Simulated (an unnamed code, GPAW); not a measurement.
**Ballistic transport through a Rh chain with one Zn atom in line, from relaxation to T(E)**

Wanted: T(E) of a Rh chain with one Zn atom in line at a relaxed geometry in two programs, beside the unrelaxed structure.

Main program and level: GPAW 26.7.0 and the unnamed code; unnamed-code plane waves; relaxation of the junction with the lead ends held, in the first sound run; inputs show where later runs differ.

### Step 1. Starting point

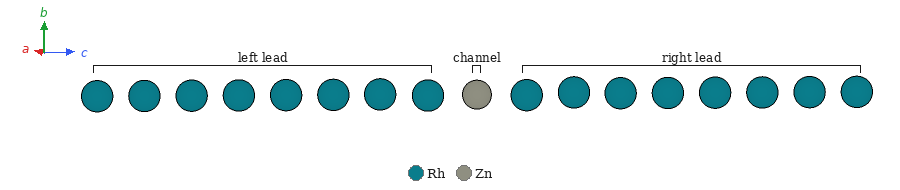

The cell as given, from the side, with the c axis across the page (rhodium blue, zinc grey).

The cell holds 17 atoms: 16 Rh and 1 Zn. Its edges and angles: a = 9.000 Å, b = 9.000 Å, c = 39.287 Å, α = 90.0°, β = 90.0°, γ = 90.0°. Regions: left lead, 8 atoms (8 Rh); channel, 1 atom (1 Zn); right lead, 8 atoms (8 Rh). Vacuum lies along a and b. The structure is stacked along c, and the current runs across the ab planes.

### Step 2. Relaxation

Transmission follows bond lengths closely, so the atoms between the held lead ends are relaxed first, from a slightly shaken start that lets symmetry break.

The input, input.yaml:

```yaml
crystal:
  lattice:
    - [9.0, 0.0, 0.0]
    - [0.0, 9.0, 0.0]
    - [0.0, 0.0, 39.2866]
  atoms:
    - { symbol: Rh, position: [0.5, 0.5, 0.0292720673] }
    - { symbol: Rh, position: [0.5, 0.5, 0.087816202] }
    - { symbol: Rh, position: [0.5, 0.5, 0.1463603366] }
    - { symbol: Rh, position: [0.5, 0.5, 0.2049044712] }
    - { symbol: Rh, position: [0.5, 0.5, 0.2634486059] }
    - { symbol: Rh, position: [0.5, 0.5, 0.3219927405] }
    - { symbol: Rh, position: [0.5036708748, 0.5011281043, 0.3801245426] }
    - { symbol: Rh, position: [0.4957991938, 0.4936845958, 0.4390952424] }
    - { symbol: Zn, position: [0.4972981097, 0.4970928135, 0.4998304998] }
    - { symbol: Rh, position: [0.4998271799, 0.4924107239, 0.5616254498] }
    - { symbol: Rh, position: [0.493243848, 0.506198747, 0.6199140939] }
    - { symbol: Rh, position: [0.5, 0.5, 0.6780072595] }
    - { symbol: Rh, position: [0.5, 0.5, 0.7365513941] }
    - { symbol: Rh, position: [0.5, 0.5, 0.7950955288] }
    - { symbol: Rh, position: [0.5, 0.5, 0.8536396634] }
    - { symbol: Rh, position: [0.5, 0.5, 0.912183798] }
    - { symbol: Rh, position: [0.5, 0.5, 0.9707279327] }
kpoints:
  mp_grid: { grid: [1, 1, 2] }
hamiltonian:
  xc: pbe
scf:
  occupations: { method: fermi_dirac, width: 0.1 }
relax:
  f_tol: 0.03
  max_steps: 80
  constraints: [{ sites: [0, 1, 2, 3, 4, 5, 11, 12, 13, 14, 15, 16] }]
```

Run with:

```sh
$ dft run input.yaml --threads 4 --pin off --max-ram 8192MiB --backend cpu --events-out ev --progress --plain --runs-dir out
```

Numbers of over 12 decimals in the logs are rounded to 6 here.

What it wrote:

```text
Engine: dft, aarch64-unknown-linux-gnu
Pseudopotentials: kind: paw
Pseudopotential: Rh, paw, valence charge 17, recommended cutoff 420 eV (normal), Rh.paw
Pseudopotential: Zn, paw, valence charge 12, recommended cutoff 420 eV (normal), Zn.paw
Functional definition: PBE
  parameter kappa = 0.804
  parameter beta = 0.066725
  exchange = pbe_x(kappa = kappa, mu = beta*pi^2/3)
  correlation = pbe_c(beta = beta)
Crystal: 17 atoms, lattice volume = 3182.215 Å³
Basis set: ecut = 420 eV, 62119 PW (Γ), exchange–correlation on 128×128×540 points (8 copies of the dense FFT grid, shifted against one another)
Bands: 171, of which v1, the nominal top of the filled ones, is band 142 counted from 1 (141 counted from 0)
Symmetry: 1 space group operations
Space group: P1 (ITA 1), of the structure as read, at distance tolerance 1.5e-4 Å
k-points: 2
Non-local potential: Rh, projectors of the file, l = 0: 3, l = 1: 2, l = 2: 2, l = 3: 1
Non-local potential: Zn, projectors of the file, l = 0: 2, l = 1: 2, l = 2: 3, l = 3: 1
PAW form: soft (Blöchl's): semilocal exchange-correlation on the pseudo side does not see the compensation charge
PAW one-centre angular grid: Rh, 590 points (default); XC on 64 Gauss nodes
PAW one-centre angular grid: Zn, 590 points (default); XC on 64 Gauss nodes
Initial density: superposition of atomic densities (neutral atoms: chi_scale 0, normalization atom), corrected by the library's trained network
Initial wavefunctions: pseudopotential atomic-orbital guess
Functional: x = pbe(κ = 0.804, μ = 0.219515), c = pbe(β = 0.066725)
SCF iter   1: F=—  HF=-105715.148412 eV  |F-HF|=—  |Δ(HF+E_count)|=         —  Δρ=4.16e-2  dr2=3.87e2  ethr=1.77e-3  ⟨swp⟩=6.0  Hψ=1207  notcnv=0
preconditioner: auto → LDOS  [metal: Δε(μ)=0.079 eV  Ē_g=3.587 eV  σ=0.100 eV  W_gap=0.19  n_scr=330 (ndim 8)  ℏωp=8.2 eV  f_vac=0.757  D(μ)=40.62/eV (n_scr^D=174)  β→1.0]
SCF iter   2: F=—  HF=-105712.816948 eV  |F-HF|=—  |Δ(HF+E_count)|=    2.33e0  Δρ=3.87e-2  dr2=1.18e2  ethr=1.77e-3  ⟨swp⟩=4.5  Hψ=939  notcnv=0  defer=7
SCF iter   3: F=—  HF=-105712.438272 eV  |F-HF|=—  |Δ(HF+E_count)|=   3.79e-1  Δρ=2.80e-2  dr2=8.32e1  ethr=1.77e-3  ⟨swp⟩=2.0  Hψ=411  notcnv=0  defer=7
SCF iter   4: F=—  HF=-105712.593252 eV  |F-HF|=—  |Δ(HF+E_count)|=   1.55e-1  Δρ=9.01e-3  dr2=7.11e0  ethr=1.77e-3  ⟨swp⟩=2.0  Hψ=451  notcnv=0  defer=7
SCF iter   5: F=—  HF=-105712.360929 eV  |F-HF|=—  |Δ(HF+E_count)|=   2.32e-1  Δρ=2.81e-3  dr2=5.62e-1  ethr=1.77e-3  ⟨swp⟩=1.0  Hψ=394  notcnv=0  defer=7
SCF iter   6: F=—  HF=-105712.386183 eV  |F-HF|=—  |Δ(HF+E_count)|=   2.53e-2  Δρ=2.32e-3  dr2=9.29e-1  ethr=1.98e-4  ⟨swp⟩=2.0  Hψ=538  notcnv=0  defer=7
SCF iter   7: F=—  HF=-105712.379312 eV  |F-HF|=—  |Δ(HF+E_count)|=   6.87e-3  Δρ=6.95e-4  dr2=7.52e-2  ethr=1.98e-4  ⟨swp⟩=2.0  Hψ=404  notcnv=0  defer=7
SCF iter   8: F=—  HF=-105712.378764 eV  |F-HF|=—  |Δ(HF+E_count)|=   5.48e-4  Δρ=4.02e-4  dr2=9.19e-3  ethr=2.65e-5  ⟨swp⟩=2.0  Hψ=345  notcnv=0  defer=7
SCF iter   9: F=—  HF=-105712.379913 eV  |F-HF|=—  |Δ(HF+E_count)|=   1.15e-3  Δρ=1.24e-4  dr2=1.27e-3  ethr=3.24e-6  ⟨swp⟩=1.0  Hψ=335  notcnv=0  defer=7
SCF iter  10: F=—  HF=-105712.379979 eV  |F-HF|=—  |Δ(HF+E_count)|=   6.70e-5  Δρ=1.16e-4  dr2=2.64e-3  ethr=4.48e-7  ⟨swp⟩=2.0  Hψ=351  notcnv=0  defer=7
SCF iter  11: F=—  HF=-105712.379997 eV  |F-HF|=—  |Δ(HF+E_count)|=   1.77e-5  Δρ=3.56e-5  dr2=1.57e-4  ethr=4.48e-7  ⟨swp⟩=1.0  Hψ=335  notcnv=0  defer=7
SCF iter  12: F=-105712.380011 eV  HF=-105712.380016 eV  |F-HF|=4.33e-6  |Δ(HF+E_count)|=   1.84e-5  Δρ=1.16e-5  dr2=7.41e-6  ethr=7.92e-9  ⟨swp⟩=4.0  Hψ=1127  notcnv=0
SCF 1 converged in 12 iterations: F = -105712.380011 eV  dr2 = 7.41e-6
  greatest PAW one-centre occupation: 1.000 electrons in one spin orbital (limit 2), on the Rh atom at site 10 (counted from 0), in its partial waves of l = 0
relax step   1: F+E_penalty+E_count = -105712.38001128 eV  Δ(F+E_penalty+E_count) = +0.000e0 eV  max|allowed force component| = 1.507e0 eV/Å  Δτ_max = 0.0000 Å  (12 SCF iters, dr2 threshold 2.25e-5 eV, accepted)
Initial density: handed on by an earlier stage of this run
Initial wavefunctions: those handed on with the density
iter 1 solved again at ethr=9.51e-4 eV; its pass at ethr=3.10e-3 eV (dr2=2.70e0 eV) is discarded
SCF iter   1: F=—  HF=-105712.707586 eV  |F-HF|=—  |Δ(HF+E_count)|=         —  Δρ=7.34e-3  dr2=2.37e0  ethr=9.51e-4  ⟨swp⟩=1.0  Hψ=1048  notcnv=0  defer=7
preconditioner: auto → LDOS  [metal: Δε(μ)=0.107 eV  Ē_g=3.563 eV  σ=0.100 eV  W_gap=0.26  n_scr=330 (ndim 8)  ℏωp=8.2 eV  f_vac=0.771  D(μ)=44.90/eV (n_scr^D=222)  β→1.0]
SCF iter   2: F=—  HF=-105712.691543 eV  |F-HF|=—  |Δ(HF+E_count)|=   1.60e-2  Δρ=6.27e-3  dr2=1.24e0  ethr=8.35e-4  ⟨swp⟩=2.5  Hψ=615  notcnv=0  defer=7
SCF iter   3: F=—  HF=-105712.590916 eV  |F-HF|=—  |Δ(HF+E_count)|=   1.01e-1  Δρ=7.72e-4  dr2=7.37e-2  ethr=4.38e-4  ⟨swp⟩=2.0  Hψ=534  notcnv=0  defer=7
SCF iter   4: F=—  HF=-105712.591846 eV  |F-HF|=—  |Δ(HF+E_count)|=   9.31e-4  Δρ=2.78e-4  dr2=1.04e-2  ethr=2.60e-5  ⟨swp⟩=2.0  Hψ=404  notcnv=0  defer=7
SCF iter   5: F=—  HF=-105712.592096 eV  |F-HF|=—  |Δ(HF+E_count)|=   2.49e-4  Δρ=1.89e-4  dr2=2.17e-3  ethr=3.66e-6  ⟨swp⟩=2.0  Hψ=382  notcnv=0  defer=7
SCF iter   6: F=—  HF=-105712.592009 eV  |F-HF|=—  |Δ(HF+E_count)|=   8.70e-5  Δρ=8.57e-5  dr2=5.87e-4  ethr=7.65e-7  ⟨swp⟩=2.0  Hψ=377  notcnv=0  defer=7
SCF iter   7: F=—  HF=-105712.592075 eV  |F-HF|=—  |Δ(HF+E_count)|=   6.61e-5  Δρ=4.19e-5  dr2=1.14e-4  ethr=2.07e-7  ⟨swp⟩=2.0  Hψ=345  notcnv=0  defer=7
SCF iter   8: F=-105712.592100 eV  HF=-105712.592117 eV  |F-HF|=1.71e-5  |Δ(HF+E_count)|=   4.24e-5  Δρ=1.96e-5  dr2=2.51e-5  ethr=3.52e-8  ⟨swp⟩=3.0  Hψ=1032  notcnv=0
SCF 2 converged in 8 iterations: F = -105712.592100 eV  dr2 = 2.51e-5
relax step   2: F+E_penalty+E_count = -105712.59209998 eV  Δ(F+E_penalty+E_count) = -2.121e-1 eV  max|allowed force component| = 7.251e-1 eV/Å  Δτ_max = 0.1027 Å  (8 SCF iters, dr2 threshold 1.00e-4 eV, accepted)
iter 1 solved again at ethr=7.16e-4 eV; its pass at ethr=3.10e-3 eV (dr2=2.03e0 eV) is discarded
SCF iter   1: F=—  HF=-105712.747849 eV  |F-HF|=—  |Δ(HF+E_count)|=         —  Δρ=6.10e-3  dr2=1.39e0  ethr=7.16e-4  ⟨swp⟩=1.0  Hψ=1108  notcnv=0  defer=7
eigensolver tolerance schedule: the retry pair's looser diagonalisation over-reported the residual by 0.46 of it (diagonalisation noise at 0.16 of the residual, at the tolerance the schedule requests for it); recorded, not acted on — ethr = c·dr2/N_el stays at c = 1.0e-1
preconditioner: auto → LDOS  [metal: Δε(μ)=0.103 eV  Ē_g=3.583 eV  σ=0.100 eV  W_gap=0.25  n_scr=330 (ndim 8)  ℏωp=8.2 eV  f_vac=0.771  D(μ)=44.31/eV (n_scr^D=206)  β→1.0]
SCF iter   2: F=—  HF=-105712.740031 eV  |F-HF|=—  |Δ(HF+E_count)|=   7.82e-3  Δρ=5.22e-3  dr2=6.35e-1  ethr=4.91e-4  ⟨swp⟩=2.0  Hψ=638  notcnv=0  defer=7
SCF iter   3: F=—  HF=-105712.665962 eV  |F-HF|=—  |Δ(HF+E_count)|=   7.41e-2  Δρ=6.94e-4  dr2=5.31e-2  ethr=2.23e-4  ⟨swp⟩=2.0  Hψ=542  notcnv=0  defer=7
SCF iter   4: F=—  HF=-105712.666027 eV  |F-HF|=—  |Δ(HF+E_count)|=   6.50e-5  Δρ=2.31e-4  dr2=4.15e-3  ethr=1.87e-5  ⟨swp⟩=2.0  Hψ=345  notcnv=0  defer=7
SCF iter   5: F=—  HF=-105712.667215 eV  |F-HF|=—  |Δ(HF+E_count)|=   1.19e-3  Δρ=1.37e-4  dr2=8.13e-4  ethr=1.46e-6  ⟨swp⟩=2.0  Hψ=441  notcnv=0  defer=7
SCF iter   6: F=—  HF=-105712.667196 eV  |F-HF|=—  |Δ(HF+E_count)|=   1.88e-5  Δρ=6.09e-5  dr2=2.28e-4  ethr=2.86e-7  ⟨swp⟩=2.0  Hψ=382  notcnv=0  defer=7
SCF iter   7: F=—  HF=-105712.667226 eV  |F-HF|=—  |Δ(HF+E_count)|=   3.00e-5  Δρ=3.03e-5  dr2=5.92e-5  ethr=8.01e-8  ⟨swp⟩=2.0  Hψ=377  notcnv=0  defer=7
SCF iter   8: F=-105712.667233 eV  HF=-105712.667241 eV  |F-HF|=8.30e-6  |Δ(HF+E_count)|=   1.51e-5  Δρ=1.50e-5  dr2=1.27e-5  ethr=1.16e-8  ⟨swp⟩=3.0  Hψ=902  notcnv=0
SCF 3 converged in 8 iterations: F = -105712.667233 eV  dr2 = 1.27e-5
  greatest PAW one-centre occupation: 1.000 electrons in one spin orbital (limit 2), on the Rh atom at site 6 (counted from 0), in its partial waves of l = 0
relax step   3: F+E_penalty+E_count = -105712.66723309 eV  Δ(F+E_penalty+E_count) = -7.513e-2 eV  max|allowed force component| = 9.876e-2 eV/Å  Δτ_max = 0.1893 Å  (8 SCF iters, dr2 threshold 3.29e-5 eV, accepted)
[...]
relax step   4: F+E_penalty+E_count = -105712.70111844 eV  Δ(F+E_penalty+E_count) = -3.389e-2 eV  max|allowed force component| = 6.253e-2 eV/Å  Δτ_max = 0.2000 Å  (11 SCF iters, accepted)
[...]
relax step   5: F+E_penalty+E_count = -105712.70792482 eV  Δ(F+E_penalty+E_count) = -6.806e-3 eV  max|allowed force component| = 4.009e-2 eV/Å  Δτ_max = 0.2000 Å  (13 SCF iters, accepted)
[...]
relax step   6: F+E_penalty+E_count = -105712.71213612 eV  Δ(F+E_penalty+E_count) = -4.211e-3 eV  max|allowed force component| = 4.175e-2 eV/Å  Δτ_max = 0.0619 Å  (11 SCF iters, accepted)
SCF iter   1: F=—  HF=-105712.725076 eV  |F-HF|=—  |Δ(HF+E_count)|=         —  Δρ=2.24e-3  dr2=5.89e-2  ethr=1.96e-4  ⟨swp⟩=3.0  Hψ=802  notcnv=0  defer=7
preconditioner: auto → LDOS  [metal: Δε(μ)=0.062 eV  Ē_g=3.548 eV  σ=0.100 eV  W_gap=0.15  n_scr=330 (ndim 8)  ℏωp=8.2 eV  f_vac=0.770  D(μ)=47.07/eV (n_scr^D=264)  β→1.0]
SCF iter   2: F=—  HF=-105712.719624 eV  |F-HF|=—  |Δ(HF+E_count)|=   5.45e-3  Δρ=1.30e-3  dr2=2.65e-2  ethr=2.07e-5  ⟨swp⟩=2.0  Hψ=687  notcnv=0  defer=7
SCF iter   3: F=—  HF=-105712.712691 eV  |F-HF|=—  |Δ(HF+E_count)|=   6.93e-3  Δρ=2.18e-4  dr2=2.35e-3  ethr=9.35e-6  ⟨swp⟩=2.0  Hψ=623  notcnv=0  defer=7
SCF iter   4: F=—  HF=-105712.712710 eV  |F-HF|=—  |Δ(HF+E_count)|=   1.90e-5  Δρ=1.19e-4  dr2=4.75e-4  ethr=8.27e-7  ⟨swp⟩=2.0  Hψ=480  notcnv=0  defer=7
SCF iter   5: F=—  HF=-105712.712697 eV  |F-HF|=—  |Δ(HF+E_count)|=   1.31e-5  Δρ=5.79e-5  dr2=1.68e-4  ethr=1.67e-7  ⟨swp⟩=2.5  Hψ=490  notcnv=0  defer=7
SCF iter   6: F=—  HF=-105712.712699 eV  |F-HF|=—  |Δ(HF+E_count)|=   1.95e-6  Δρ=2.88e-5  dr2=5.11e-5  ethr=5.93e-8  ⟨swp⟩=2.0  Hψ=345  notcnv=0  defer=7
SCF iter   7: F=—  HF=-105712.713869 eV  |F-HF|=—  |Δ(HF+E_count)|=   1.17e-3  Δρ=1.34e-5  dr2=1.13e-5  ethr=1.80e-8  ⟨swp⟩=2.0  Hψ=345  notcnv=0  defer=7
SCF iter   8: F=—  HF=-105712.713870 eV  |F-HF|=—  |Δ(HF+E_count)|=   1.29e-6  Δρ=5.57e-6  dr2=1.42e-6  ethr=3.98e-9  ⟨swp⟩=2.0  Hψ=345  notcnv=0  defer=7
SCF iter   9: F=—  HF=-105712.713871 eV  |F-HF|=—  |Δ(HF+E_count)|=   9.71e-8  Δρ=2.15e-6  dr2=2.91e-7  ethr=5.02e-10  ⟨swp⟩=2.0  Hψ=382  notcnv=0  defer=7
SCF iter  10: F=-105712.713871 eV  HF=-105712.713871 eV  |F-HF|=1.25e-9  |Δ(HF+E_count)|=   2.47e-8  Δρ=8.86e-7  dr2=4.01e-8  ethr=3.52e-11  ⟨swp⟩=4.0  Hψ=1011  notcnv=0
SCF 7 converged in 10 iterations: F = -105712.713871 eV  dr2 = 4.01e-8
relax step   7: F+E_penalty+E_count = -105712.71387060 eV  Δ(F+E_penalty+E_count) = -1.734e-3 eV  max|allowed force component| = 5.034e-3 eV/Å  Δτ_max = 0.0495 Å  (10 SCF iters, accepted)
SCF converged after 10 iterations
Free energy (F): -105712.713871 eV
Harris-Foulkes:  -105712.713871 eV  (|F-HF|=1.25e-9)
Internal energy: -105711.140218 eV  (E = F + TS)
E sigma→0 (E₀):  -105711.927044 eV
Entropy (-TS):   -1.573653 eV (-92.568 meV/atom)
Fermi energy:    -3.192214 eV
--- Per-component energies (eV) ---
  E_band       = -8077.911206
  E_kinetic    = 9293.089707
  E_local      = -98696.345275  (includes V_loc(G=0)·N_el)
  E_nonlocal   = 6384.180386
  E_hartree    = 42079.828394
  E_xc         = -3624.267543
  E_vxc        = -4418.786990  (∫ρ·V_xc dr)
  E_paw        = -59259.441541  (= ΣΔE_a)
  E_vpaw       = -4799.713728  (= ΣTr[D̂ρ^β])
  E_aug_tail   = 0.013946  (compensation charges beyond the density's cutoff)
  E_ewald      = -1888.198291
  E_smearing   = -1.573653  (= −TS)
  E_closure    = -0.000000  (closes the sum)
  Σ components = -105712.713871   (vs F -105712.713871, Δ=0.00e0)
--- Forces (eV/Å), atoms counted from 1 ---
  atom   1  Rh    -0.00070631    -0.00267120     0.07762262
  atom   2  Rh     0.00199794     0.00575389     0.11897690
  atom   3  Rh    -0.00241189    -0.00330606    -0.01636588
  atom   4  Rh    -0.00707642    -0.01200498    -0.43065950
  atom   5  Rh     0.03944533     0.05442995     0.15983094
  atom   6  Rh    -0.03425098    -0.03746133     0.07849538
  atom   7  Rh    -0.00401926    -0.00271865     0.00088806
  atom   8  Rh    -0.00036780    -0.00346168    -0.00503435
  atom   9  Zn     0.00158825     0.00417990     0.00137763
  atom  10  Rh    -0.00041968    -0.00289607     0.00050289
  atom  11  Rh     0.00263824    -0.00157351     0.00357101
  atom  12  Rh     0.02748772    -0.05408890    -0.06520168
  atom  13  Rh    -0.03057343     0.07254248    -0.16546340
  atom  14  Rh     0.00534140    -0.01678672     0.41390675
  atom  15  Rh     0.00219612    -0.00295993     0.02331742
  atom  16  Rh    -0.00101845     0.00413957    -0.11542266
  atom  17  Rh     0.00016438    -0.00109289    -0.08036988
  max |Σ_I F_I| component: 2.78e-5 eV/Å
--- Relaxed structure (7 steps of the walk, 7 accepted, 0 SCFs on fresh bases) ---
  F+E_penalty+E_count = -105712.71387060 eV   max|allowed force component| = 5.034e-3 eV/Å
  atoms:
    - { symbol: Rh, position: [0.5, 0.5, 0.0292720673] }
    - { symbol: Rh, position: [0.5, 0.5, 0.087816202] }
    - { symbol: Rh, position: [0.5, 0.5, 0.1463603366] }
    - { symbol: Rh, position: [0.5, 0.5, 0.204904] }
    - { symbol: Rh, position: [0.5, 0.5, 0.263449] }
    - { symbol: Rh, position: [0.5, 0.5, 0.3219927405] }
    - { symbol: Rh, position: [0.506583, 0.512796, 0.378476] }
    - { symbol: Rh, position: [0.459113, 0.466177, 0.434071] }
    - { symbol: Zn, position: [0.500197, 0.509204, 0.500600] }
    - { symbol: Rh, position: [0.530531, 0.451250, 0.566414] }
    - { symbol: Rh, position: [0.494582, 0.516422, 0.621543] }
    - { symbol: Rh, position: [0.5, 0.5, 0.678007] }
    - { symbol: Rh, position: [0.5, 0.5, 0.7365513941] }
    - { symbol: Rh, position: [0.5, 0.5, 0.7950955288] }
    - { symbol: Rh, position: [0.5, 0.5, 0.8536396634] }
    - { symbol: Rh, position: [0.5, 0.5, 0.912184] }
    - { symbol: Rh, position: [0.5, 0.5, 0.970728] }
```

Wall time 1.9 min (4 threads of Arm Neoverse V2, shared host); peak memory 4.7 GiB; 7.5 min of CPU time.

Step by step:

```tsv
step	energy less that of the first step (eV)	largest force component (eV/Å)
1	0.0000	1.5075
2	-0.2121	0.7251
3	-0.2872	0.0988
4	-0.3211	0.0625
5	-0.3279	0.0401
6	-0.3321	0.0417
7	-0.3339	0.0050
```

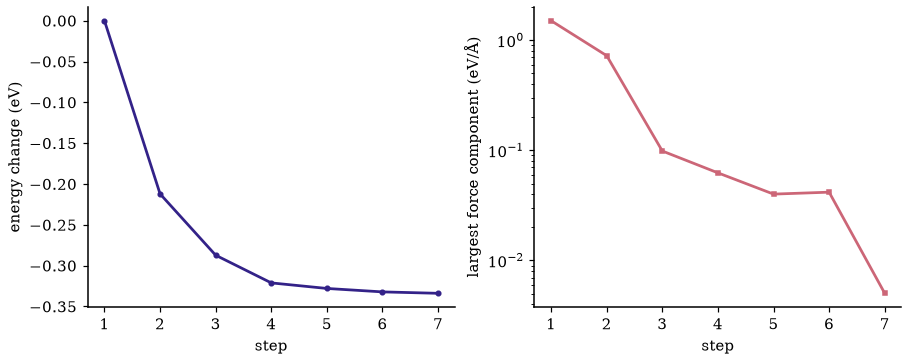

Energy and largest force along the relaxation.

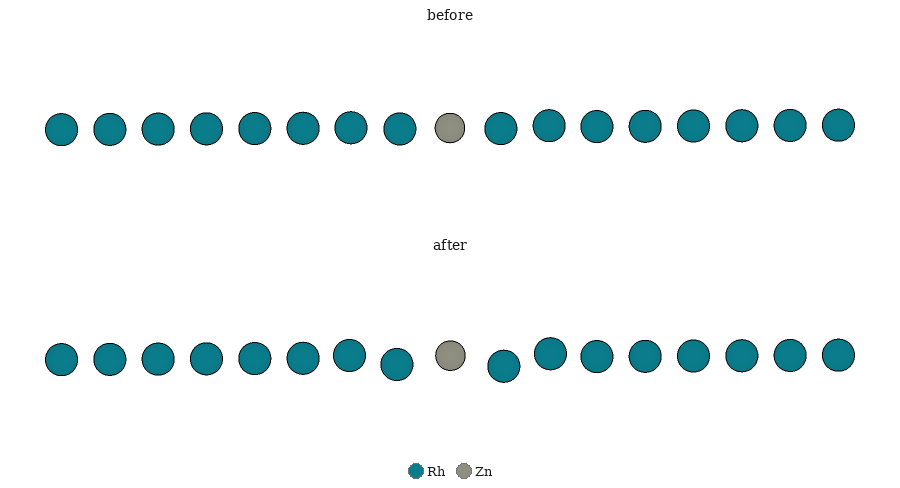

Before and after, at one scale.

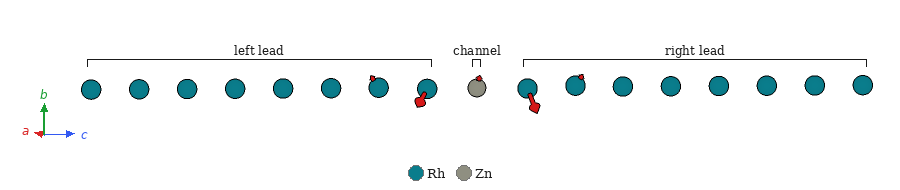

Displacements in the relaxation, exaggerated; the longest in the cell stands for 0.50 Å.

The atoms that moved most (Å):

```tsv
atom	dx	dy	dz	length
Rh10	0.276	-0.370	0.188	0.499
Rh8	-0.330	-0.248	-0.197	0.457
Rh7	0.026	0.105	-0.065	0.126
Zn9	0.026	0.109	0.030	0.116
Rh11	0.012	0.092	0.064	0.113
```

This step gave:

```yaml
free_energy: -105712.7139 eV
smearing_term_ts: 1.574 eV
symmetry_operations: 1
```

The relaxation lowered the energy of the cell by 0.334 eV.

(Continued in part 2 of 4.)

[Logs are printed without paths, hosts, clocks, repeated set-up lines and the standing remarks that a program may print on its own settings, such as how far it seeks lower states.]

[Hosts, paths, dates, database ids (printed as entryN), source tags and the programs' standing remarks are cut or masked in the printed files.]
